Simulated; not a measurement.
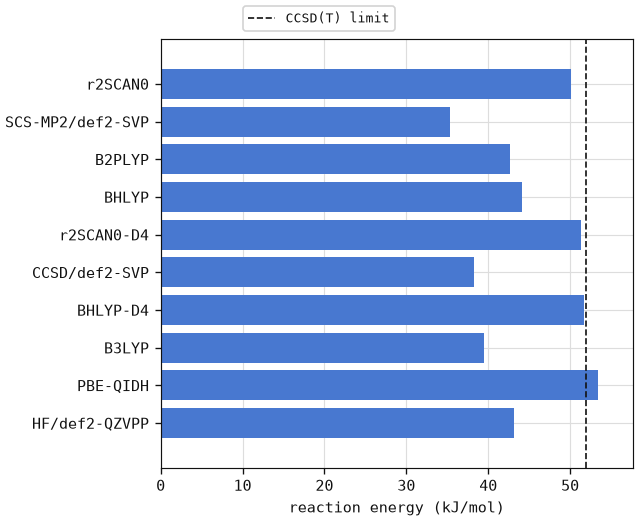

Electronic reaction energy of CH₃BrF₂Sn ([CH3][Sn]([F])([F])[Br]) + HF (F) → CH₃F₃Sn ([CH3][Sn]([F])([F])[F]) + HBr (Br) (SMILES in brackets) at several levels (functionals in def2-TZVPP unless a basis is named), isolated molecules at PBE0-D4 triple-zeta geometries, minima by their frequencies, no zero-point or thermal terms. The line is frozen-core CCSD(T) at the basis limit (MP2 extrapolated from triple and quadruple zeta, plus CCSD(T) less MP2 in a smaller set). B2PLYP and PBE-QIDH hold a correlation term that converges slowly with the basis, so part of the distance to the limit is basis error. No dispersion term is added to r2SCAN0, B2PLYP, BHLYP, B3LYP and PBE-QIDH. The distance of SCS-MP2/def2-SVP and CCSD/def2-SVP to the limit includes basis error. Core potentials past Kr. The limit lies 5.7 kJ/mol from CCSD(T)/def2-TZVPP, so the line itself is uncertain by a part of that.

> What range do the values span, the line included?

From 35.3 kJ/mol (SCS-MP2/def2-SVP) to 53.4 kJ/mol (PBE-QIDH).

> Give the values.

| level | kJ/mol | less CCSD(T) limit |
| --- | --- | --- |
| r2SCAN0 | 50.1 | −1.8 |
| SCS-MP2/def2-SVP | 35.3 | −16.6 |
| B2PLYP | 42.6 | −9.3 |
| BHLYP | 44.1 | −7.8 |
| r2SCAN0-D4 | 51.3 | −0.6 |
| CCSD/def2-SVP | 38.2 | −13.7 |
| BHLYP-D4 | 51.7 | −0.2 |
| B3LYP | 39.5 | −12.4 |
| PBE-QIDH | 53.4 | 1.5 |
| HF/def2-QZVPP | 43.1 | −8.8 |
| CCSD(T) limit | 51.9 | 0.0 |

Known limits of this run: no scalar relativity up to krypton; outer-core shells are correlated without core-valence functions, which makes the correlated values less sure; spin-orbit coupling is left out, and with Sn it can shift these values.
